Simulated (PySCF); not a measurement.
BH2(NMe2) (C$_{2}$H$_{8}$BN).

Level of theory: B3LYP/cc-pVDZ (PySCF), at a geometry from GFN2-xTB. No frequency check shows the geometry to be a minimum.

Cartesian coordinates (Å):

```
B1      -0.0108    1.5383   -0.0000
H2      -1.0383    2.1017    0.0030
H3       1.0060    2.1210    0.0029
N4      -0.0007    0.1611   -0.0015
C5       1.1988   -0.6439    0.0003
C6      -1.1895   -0.6602    0.0017
H7       1.2312   -1.2874    0.8859
H8       2.0759   -0.0031   -0.0023
H9       1.2302   -1.2879   -0.8859
H10     -2.0752   -0.0312   -0.0080
H11     -1.2136   -1.3043   -0.8844
H12     -1.2126   -1.3038    0.8873
```

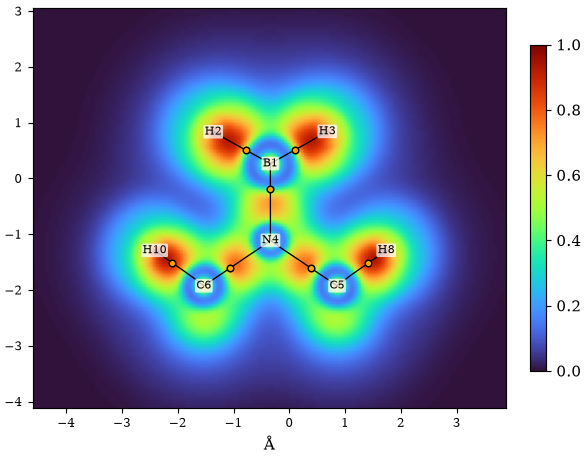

Localised orbital locator (LOL) in a plane through 8 of the atoms, with bond paths and bond critical points (dots).

What values does LOL take at the bond critical points in this plane?

C6–H10 and C5–H8: about 0.90; N4–C5 and N4–C6: about 0.72; B1–H2 and B1–H3: about 0.48; B1–N4: about 0.34. Values above 0.5 mark slow, localised electrons, as in shared pairs; low values at a critical point mark a polar or closed-shell contact whose critical point lies between the shells.

Where along B1–N4 does the critical point lie?

0.45 Å from B1 and 0.93 Å from N4.

The PySCF run took 10 s on 1 thread of Arm Neoverse V1 (shared host), peak memory 0.4 GiB.
